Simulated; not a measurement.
**Geometry relaxation of BH3OF**

BH3OF, multiplicity 2, computed with UKS PBE0/6-31G*.

The input holds or restrains some coordinates. It belongs to a series of runs on one base structure; here: pulled along the bonds that form and break, towards end B.

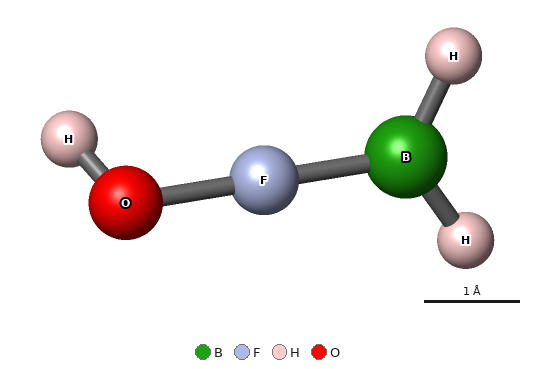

**Figure 1.** The input geometry (ball-and-stick view, seen at a tilt).

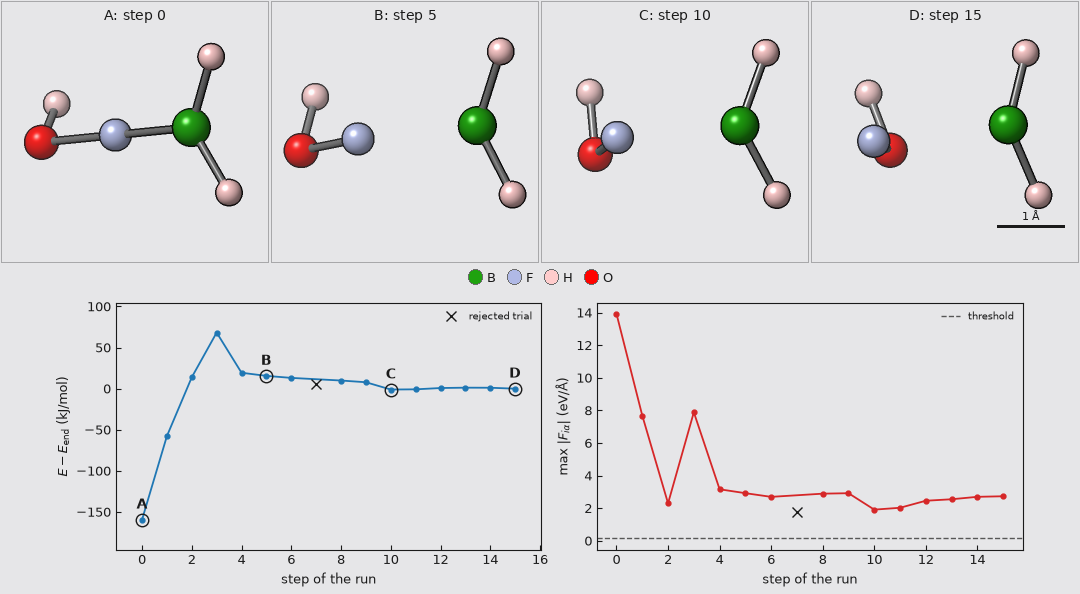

**Figure 2.** Frames of the restrained relaxation (ball-and-stick view, seen at a tilt) above the curves, on which the letters mark them (the first geometry is step 0 here and step 1 in the log).

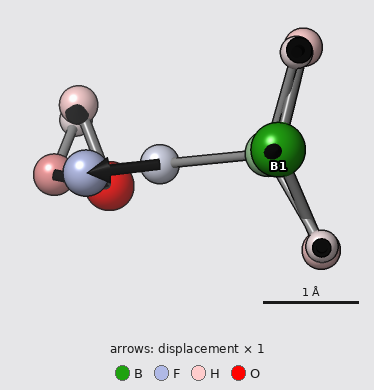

**Figure 3.** Start (faint) and end (solid) with the displacements as black arrows, at true length (ball-and-stick view, seen at a tilt). The two geometries are laid on each other by the best rigid fit. F2 moves most after the best rigid fit: 0.79 Å. By element the largest moves are F 0.79 Å, O 0.62 Å, B 0.49 Å, H 0.42 Å. Among the contacts that change: B1–F2 1.570 → 2.514 Å, F2–O5 1.530 → 1.340 Å, O5–H6 1.010 → 0.974 Å, B1–H4 1.190 → 1.196 Å. Bonds break: B1–F2 (1.57 → 2.51 Å). Among the angles that change: F2–O5–H6 109.5° → 100.8°, H3–B1–H4 120.0° → 127.9°. After 15 geometry steps the energy has risen by 159.4 kJ/mol. The largest force component goes from 14 to 2.7 eV/Å. The line search rejected the trial step at point 7 (counted from 0) and went back. (Atoms are counted from 1 in the order of the input.)

These pictures come from the run below.

**Input**
```yaml
crystal:
  periodic: [false, false, false]
  atoms:
    - { symbol: B, position_ang: [0.0, 0.0, 0.0] }
    - { symbol: F, position_ang: [0.0, 0.0, 1.57] }
    - { symbol: H, position_ang: [1.0305, 0.0, -0.595] }
    - { symbol: H, position_ang: [-1.0305, 0.0, -0.595] }
    - { symbol: O, position_ang: [0.0, 0.0, 3.1] }
    - { symbol: H, position_ang: [-0.5144, -0.8011, 3.4371] }
magnetization:
  spin_polarized: true
  initial_magnetization: 1
basis:
  gaussian: { orbitals: "6-31G*" }
hamiltonian:
  xc: pbe0
relax:
  f_tol: 0.15
  max_steps: 25
  restrain:
    - { distance: [1, 4], at: 1.23, k: 30.0 }
    - { distance: [0, 1], at: 2.52, k: 30.0 }
```

Launched with:
```bash
dft run input.yaml --threads 1 --pin off --max-ram 2048MiB --backend cpu --events-out ev --progress --plain --runs-dir out
```

**Log**
```
The last accepted step is kept in [file] (removed where the run ends without a failure and the disk answers)
Engine: dft, x86_64-unknown-linux-gnu
Functional definition: PBE0
  parameter a = 0.25
  parameter kappa = 0.804
  parameter beta = 0.06672455060314922
  exchange = (1 - a)*pbe_x(kappa = kappa, mu = beta*pi^2/3) + a*exact_x
  correlation = pbe_c(beta = beta)
541 factors; integrals over basis functions are off by at most 4.9e-4 eV
mean field evaluation 1: about -5474.6508 eV, gradient 2.7e1 eV
mean field evaluation 2: about -5424.3934 eV, gradient 9.1e1 eV
mean field evaluation 4: about -5477.4982 eV, gradient 2.8e0 eV
mean field evaluation 8: about -5477.5622 eV, gradient 2.0e-1 eV
mean field evaluation 16: about -5477.5627 eV, gradient 2.3e-4 eV
mean field -5477.56266960 eV, -201.2967152825 hartree, gradient 6.4e-5 eV, S^2 0.754016; 0 other end points of the search recorded, 0 dependent functions left out
the calculation of the forces begins
reference -5477.56268527 eV, -201.2967158584 hartree; 13, 12 occupied and 38, 39 virtual orbitals, 541 factors
relax step   1: F+E_penalty+E_count = -5477.56266960 eV  Δ(F+E_penalty+E_count) = +0.000e0 eV  max|allowed force component| = 1.393e1 eV/Å  E_restraint = 14.88750000 eV  max|allowed force component, restraints' pulls added| = 2.555e1 eV/Å  Δτ_max = 0.0000 Å  (29 SCF iters, accepted)
  distance F 1 - O 4 = 1.5300 Å
  distance B 0 - F 1 = 1.5700 Å
these checks for a lower state are left out or cut short: starts, cluster_reference, orbital_swaps, neighbouring_geometries, increment
541 factors; integrals over basis functions are off by at most 5.2e-4 eV
mean field -5476.50870798 eV, -201.2579829075 hartree, gradient 2.6e-5 eV, S^2 0.773141; 0 other end points of the search recorded, 0 dependent functions left out
[... from here on the field's lines of each further geometry are left out, up to the last ...]
relax step   2: F+E_penalty+E_count = -5476.50870798 eV  Δ(F+E_penalty+E_count) = +1.054e0 eV  max|allowed force component| = 7.687e0 eV/Å  E_restraint = 6.66187623 eV  max|allowed force component, restraints' pulls added| = 1.936e1 eV/Å  Δτ_max = 0.1966 Å  (41 SCF iters, accepted)
relax step   3: F+E_penalty+E_count = -5475.76673615 eV  Δ(F+E_penalty+E_count) = +7.420e-1 eV  max|allowed force component| = 2.299e0 eV/Å  E_restraint = 1.25091402 eV  max|allowed force component, restraints' pulls added| = 1.019e1 eV/Å  Δτ_max = 0.1902 Å  (56 SCF iters, accepted)
relax step   4: F+E_penalty+E_count = -5475.20353027 eV  Δ(F+E_penalty+E_count) = +5.632e-1 eV  max|allowed force component| = 7.888e0 eV/Å  E_restraint = 0.11343129 eV  max|allowed force component, restraints' pulls added| = 8.711e0 eV/Å  Δτ_max = 0.1970 Å  (55 SCF iters, accepted)
relax step   5: F+E_penalty+E_count = -5475.71015417 eV  Δ(F+E_penalty+E_count) = -5.066e-1 eV  max|allowed force component| = 3.162e0 eV/Å  E_restraint = 0.24245720 eV  max|allowed force component, restraints' pulls added| = 7.702e-1 eV/Å  Δτ_max = 0.0661 Å  (38 SCF iters, accepted)
relax step   6: F+E_penalty+E_count = -5475.74948097 eV  Δ(F+E_penalty+E_count) = -3.933e-2 eV  max|allowed force component| = 2.923e0 eV/Å  E_restraint = 0.25708185 eV  max|allowed force component, restraints' pulls added| = 9.598e-1 eV/Å  Δτ_max = 0.0868 Å  (38 SCF iters, accepted)
relax step   7: F+E_penalty+E_count = -5475.77492092 eV  Δ(F+E_penalty+E_count) = -2.544e-2 eV  max|allowed force component| = 2.697e0 eV/Å  E_restraint = 0.24399301 eV  max|allowed force component, restraints' pulls added| = 1.039e0 eV/Å  Δτ_max = 0.2000 Å  (39 SCF iters, accepted)
relax step   8: F+E_penalty+E_count = -5475.85348655 eV  Δ(F+E_penalty+E_count) = -7.857e-2 eV  max|allowed force component| = 1.760e0 eV/Å  E_restraint = 0.33416765 eV  max|allowed force component, restraints' pulls added| = 2.514e0 eV/Å  Δτ_max = 0.1908 Å  (38 SCF iters, rejected (line search))
relax step   9: F+E_penalty+E_count = -5475.80813805 eV  Δ(F+E_penalty+E_count) = -3.322e-2 eV  max|allowed force component| = 2.893e0 eV/Å  E_restraint = 0.21336736 eV  max|allowed force component, restraints' pulls added| = 5.187e-1 eV/Å  Δτ_max = 0.0954 Å  (35 SCF iters, accepted)
relax step  10: F+E_penalty+E_count = -5475.82968352 eV  Δ(F+E_penalty+E_count) = -2.155e-2 eV  max|allowed force component| = 2.921e0 eV/Å  E_restraint = 0.19715209 eV  max|allowed force component, restraints' pulls added| = 2.822e-1 eV/Å  Δτ_max = 0.1000 Å  (35 SCF iters, accepted)
relax step  11: F+E_penalty+E_count = -5475.92178346 eV  Δ(F+E_penalty+E_count) = -9.210e-2 eV  max|allowed force component| = 1.913e0 eV/Å  E_restraint = 0.28066925 eV  max|allowed force component, restraints' pulls added| = 1.627e0 eV/Å  Δτ_max = 0.1463 Å  (39 SCF iters, accepted)
relax step  12: F+E_penalty+E_count = -5475.91922503 eV  Δ(F+E_penalty+E_count) = +2.558e-3 eV  max|allowed force component| = 2.027e0 eV/Å  E_restraint = 0.25751477 eV  max|allowed force component, restraints' pulls added| = 1.703e0 eV/Å  Δτ_max = 0.1936 Å  (38 SCF iters, accepted)
relax step  13: F+E_penalty+E_count = -5475.90276346 eV  Δ(F+E_penalty+E_count) = +1.646e-2 eV  max|allowed force component| = 2.458e0 eV/Å  E_restraint = 0.18493499 eV  max|allowed force component, restraints' pulls added| = 1.969e-1 eV/Å  Δτ_max = 0.1406 Å  (39 SCF iters, accepted)
relax step  14: F+E_penalty+E_count = -5475.89825675 eV  Δ(F+E_penalty+E_count) = +4.507e-3 eV  max|allowed force component| = 2.550e0 eV/Å  E_restraint = 0.17896633 eV  max|allowed force component, restraints' pulls added| = 2.259e-1 eV/Å  Δτ_max = 0.0120 Å  (35 SCF iters, accepted)
relax step  15: F+E_penalty+E_count = -5475.89915950 eV  Δ(F+E_penalty+E_count) = -9.027e-4 eV  max|allowed force component| = 2.699e0 eV/Å  E_restraint = 0.17475944 eV  max|allowed force component, restraints' pulls added| = 1.629e-1 eV/Å  Δτ_max = 0.0411 Å  (35 SCF iters, accepted)
the calculation of the forces begins
reference -5475.91098632 eV, -201.2360170416 hartree; 13, 12 occupied and 38, 39 virtual orbitals, 541 factors
relax step  16: F+E_penalty+E_count = -5475.91096921 eV  Δ(F+E_penalty+E_count) = -1.181e-2 eV  max|allowed force component| = 2.733e0 eV/Å  E_restraint = 0.18183107 eV  max|allowed force component, restraints' pulls added| = 1.523e-2 eV/Å  Δτ_max = 0.0827 Å  (32 SCF iters, accepted)
  distance F 1 - O 4 = 1.3399 Å
  distance B 0 - F 1 = 2.5141 Å
541 factors; integrals over basis functions are off by at most 5.0e-4 eV
mean field -5475.91096921 eV, -201.2360164128 hartree, gradient 2.1e-5 eV, S^2 0.751344; 1 other end points of the search recorded, 0 dependent functions left out
the calculation of the forces begins
reference -5475.91098632 eV, -201.2360170416 hartree; 13, 12 occupied and 38, 39 virtual orbitals, 541 factors
Total energy: -5475.91098632 eV, -201.2360170416 hartree
Atom 0 at    -0.042264     0.283619    -0.400353 Å, force    -0.003663     0.017641     0.162415 eV/Å
Atom 1 at    -0.025429     0.582201     2.095863 Å, force    -0.552707     2.715756    -1.930208 eV/Å
Atom 2 at     1.082264    -0.118482    -0.433595 Å, force    -0.008739    -0.000237     0.002477 eV/Å
Atom 3 at    -1.051980    -0.357449    -0.373314 Å, force     0.011497    -0.001095     0.011314 eV/Å
Atom 4 at     0.199838    -0.526227     2.814252 Å, force     0.562872    -2.733277     1.769228 eV/Å
Atom 5 at    -0.676829    -0.664763     3.214247 Å, force    -0.009260     0.001211    -0.015226 eV/Å
Dipole moment:    -0.310963    -0.199158     0.342582 e Å
```

**Trajectory as extended XYZ (Å, eV, eV/Å), 16 frames, from step=1 to step=16**
```
6
Properties=species:S:1:pos:R:3:forces:R:3 step=1 energy=-5477.56267
B     0.0000    0.0000    0.0000   -0.0324  -0.0156   2.9491
F     0.0000    0.0000    1.5700   -0.0896  -0.1941 -13.9266
H     1.0305    0.0000   -0.5950    0.2870   0.0238   0.4630
H    -1.0305    0.0000   -0.5950   -0.2975  -0.0282   0.4419
O     0.0000    0.0000    3.1000   -0.4624  -0.8166  10.9577
H    -0.5144   -0.8011    3.4371    0.5950   1.0307  -0.8852
6
Properties=species:S:1:pos:R:3:forces:R:3 step=2 energy=-5476.50871
B     0.0027    0.0104   -0.1963   -0.0237  -0.0281   2.1373
F     0.0259   -0.0013    1.7355   -0.2493  -0.0599  -7.6871
H     1.0756    0.0352   -0.7144   -0.0268   0.0106   0.2676
H    -1.0798   -0.0252   -0.6993    0.0723  -0.0088   0.2871
O     0.0419   -0.0379    3.2785   -0.3748  -0.6888   5.6923
H    -0.5808   -0.7823    3.5131    0.6024   0.7750  -0.6973
6
Properties=species:S:1:pos:R:3:forces:R:3 step=3 energy=-5475.76674
B    -0.0023    0.0159   -0.3835    0.0785   0.0380   0.9565
F     0.0321   -0.0093    1.9254   -0.0864  -0.0160  -2.0558
H     1.1071    0.0392   -0.7500    0.3184  -0.0040  -0.4881
H    -1.1136   -0.0298   -0.7352   -0.3944  -0.0333  -0.5092
O     0.0476   -0.0406    3.3524   -0.2411  -0.3782   2.2991
H    -0.5853   -0.7765    3.5079    0.3250   0.3934  -0.2025
6
Properties=species:S:1:pos:R:3:forces:R:3 step=4 energy=-5475.20353
B    -0.0028    0.0350   -0.4710    0.0107   0.1528   0.6278
F     0.0320   -0.0248    2.1218    0.2923   0.5961  -7.8880
H     1.1164    0.0393   -0.8365    0.1205  -0.0660  -0.4920
H    -1.1234   -0.0356   -0.8244   -0.1406  -0.0807  -0.5054
O     0.0496   -0.0454    3.3977   -0.3709  -0.6868   7.4819
H    -0.5863   -0.7696    3.5294    0.0880   0.0845   0.7758
6
Properties=species:S:1:pos:R:3:forces:R:3 step=5 energy=-5475.71015
B    -0.0107    0.0455   -0.4294   -0.0428   0.1399   0.2341
F     0.0622    0.0077    2.0910    0.0472   0.2356  -2.9853
H     1.0911    0.0379   -0.8692    0.0314  -0.0615  -0.2586
H    -1.1040   -0.0476   -0.8864    0.0116  -0.0667  -0.2429
O     0.0545   -0.0718    3.4458   -0.0353  -0.2403   3.1619
H    -0.6075   -0.7728    3.5652   -0.0120  -0.0070   0.0908
6
Properties=species:S:1:pos:R:3:forces:R:3 step=6 energy=-5475.74948
B    -0.0087    0.0896   -0.4168   -0.0850   0.2024  -0.1619
F     0.0183    0.0336    2.1094   -0.1273   0.4173  -2.7637
H     1.0785    0.0357   -0.9043    0.0119  -0.0867  -0.0393
H    -1.0773   -0.0863   -0.9252    0.0612  -0.0895  -0.0183
O     0.1155   -0.1326    3.4565   -0.1893  -0.6982   2.9226
H    -0.6406   -0.7410    3.5975    0.3285   0.2548   0.0606
6
Properties=species:S:1:pos:R:3:forces:R:3 step=7 energy=-5475.77492
B    -0.0253    0.2883   -0.4325   -0.0697  -0.4881  -0.8495
F     0.0151    0.0469    2.0951   -0.2123   0.6066  -2.6967
H     1.0691   -0.0423   -0.8563   -0.3561   0.2064   0.3601
H    -1.0583   -0.1919   -0.8885    0.4320   0.2857   0.4325
O     0.1453   -0.1848    3.4248    0.0139  -0.7213   2.6700
H    -0.6603   -0.7172    3.5744    0.1921   0.1108   0.0836
6
Properties=species:S:1:pos:R:3:forces:R:3 step=8 energy=-5475.85349 accepted=F
B    -0.0347    0.3571   -0.4774   -0.0688  -0.8385  -0.4038
F    -0.0341    0.1482    2.0539   -0.1325   0.8478  -1.7601
H     1.0847   -0.0570   -0.7354   -0.4510   0.3176   0.1950
H    -1.0556   -0.2737   -0.7569    0.5430   0.4790   0.2709
O     0.2248   -0.3245    3.3220   -1.0474  -1.0636   1.5700
H    -0.6995   -0.6511    3.5110    1.1567   0.2577   0.1280
6
Properties=species:S:1:pos:R:3:forces:R:3 step=9 energy=-5475.80814
B    -0.0280    0.3068   -0.4498    0.0389  -0.2519  -0.3882
F     0.0138    0.1291    2.0754   -0.3430   0.9154  -2.8873
H     1.0678   -0.0655   -0.7881   -0.1550   0.1206   0.1848
H    -1.0570   -0.2193   -0.7971    0.1280   0.1183   0.2021
O     0.1587   -0.2289    3.3676    0.2582  -0.9535   2.8925
H    -0.6697   -0.7233    3.5091    0.0730   0.0511  -0.0039
6
Properties=species:S:1:pos:R:3:forces:R:3 step=10 energy=-5475.82968
B    -0.0310    0.3273   -0.4694    0.0264  -0.1912  -0.1283
F     0.0070    0.1898    2.0524   -0.4459   1.2430  -2.9207
H     1.0712   -0.0758   -0.7164   -0.0604   0.0791   0.0755
H    -1.0565   -0.2522   -0.7027    0.0511   0.0736   0.0965
O     0.1800   -0.2847    3.2984    0.3827  -1.2398   2.9012
H    -0.6850   -0.7054    3.4548    0.0461   0.0352  -0.0242
6
Properties=species:S:1:pos:R:3:forces:R:3 step=11 energy=-5475.92178
B    -0.0276    0.3109   -0.4615   -0.0424  -0.0467   0.0313
F    -0.0318    0.3111    2.0615   -0.3234   1.2560  -1.9127
H     1.0823   -0.0760   -0.6751    0.0041   0.0002   0.0397
H    -1.0539   -0.2836   -0.6312    0.0486   0.0139   0.0567
O     0.2197   -0.3915    3.2066   -0.3271  -1.3409   1.8098
H    -0.7030   -0.6720    3.4168    0.6403   0.1175  -0.0248
6
Properties=species:S:1:pos:R:3:forces:R:3 step=12 energy=-5475.91922
B    -0.0310    0.3118   -0.4342   -0.0660  -0.1468   0.0031
F    -0.0603    0.4070    2.0831   -0.2669   1.7777  -2.0273
H     1.0892   -0.0735   -0.6167   -0.0628   0.0489   0.0822
H    -1.0414   -0.3281   -0.5642    0.1240   0.0960   0.0836
O     0.2289   -0.5057    3.0505   -0.8676  -1.6344   1.9842
H    -0.6999   -0.6126    3.3986    1.1393  -0.1414  -0.1259
6
Properties=species:S:1:pos:R:3:forces:R:3 step=13 energy=-5475.90276
B    -0.0373    0.3067   -0.4527    0.0057  -0.0266   0.2278
F    -0.0478    0.4782    2.0569   -0.6343   2.4584  -2.1274
H     1.0878   -0.0908   -0.4905    0.0156   0.0001  -0.0347
H    -1.0424   -0.3393   -0.4402   -0.0216  -0.0126  -0.0360
O     0.1978   -0.5230    2.9145    0.8065  -2.4502   1.9589
H    -0.6725   -0.6329    3.3292   -0.1719   0.0309   0.0114
6
Properties=species:S:1:pos:R:3:forces:R:3 step=14 energy=-5475.89826
B    -0.0373    0.3048   -0.4486   -0.0007  -0.0191   0.2228
F    -0.0486    0.4870    2.0598   -0.6539   2.5498  -2.1592
H     1.0871   -0.0942   -0.4825    0.0219  -0.0024  -0.0322
H    -1.0434   -0.3396   -0.4377   -0.0215  -0.0130  -0.0314
O     0.1975   -0.5242    2.9025    0.8274  -2.5478   1.9872
H    -0.6697   -0.6348    3.3235   -0.1732   0.0325   0.0128
6
Properties=species:S:1:pos:R:3:forces:R:3 step=15 energy=-5475.89916
B    -0.0375    0.2970   -0.4308   -0.0039  -0.0010   0.1979
F    -0.0483    0.5239    2.0734   -0.6450   2.6927  -2.1110
H     1.0863   -0.1047   -0.4623    0.0132  -0.0024  -0.0160
H    -1.0458   -0.3447   -0.4183   -0.0119  -0.0104  -0.0139
O     0.1968   -0.5288    2.8617    0.7525  -2.6994   1.9394
H    -0.6660   -0.6439    3.2935   -0.1050   0.0204   0.0036
6
Properties=species:S:1:pos:R:3:forces:R:3 step=16 energy=-5475.91097
B    -0.0423    0.2836   -0.4004   -0.0037   0.0176   0.1624
F    -0.0254    0.5822    2.0959   -0.5527   2.7158  -1.9302
H     1.0823   -0.1185   -0.4336   -0.0087  -0.0002   0.0025
H    -1.0520   -0.3574   -0.3733    0.0115  -0.0011   0.0113
O     0.1998   -0.5262    2.8143    0.5629  -2.7333   1.7692
H    -0.6768   -0.6648    3.2142   -0.0093   0.0012  -0.0152
```

**Key numbers**

```tsv
quantity	value
outcome	converged under the restraints of the input
total energy	−5475.9110 eV
mean-field energy	−5475.9110 eV
⟨S²⟩	0.751
largest force (length of the vector) at the end, held atoms and coordinates included	3.377 eV/Å
hardware	1 thread of Intel Xeon (Granite Rapids), 32 GiB of memory available, shared host
wall time	17 s
peak memory	0.15 GiB
```
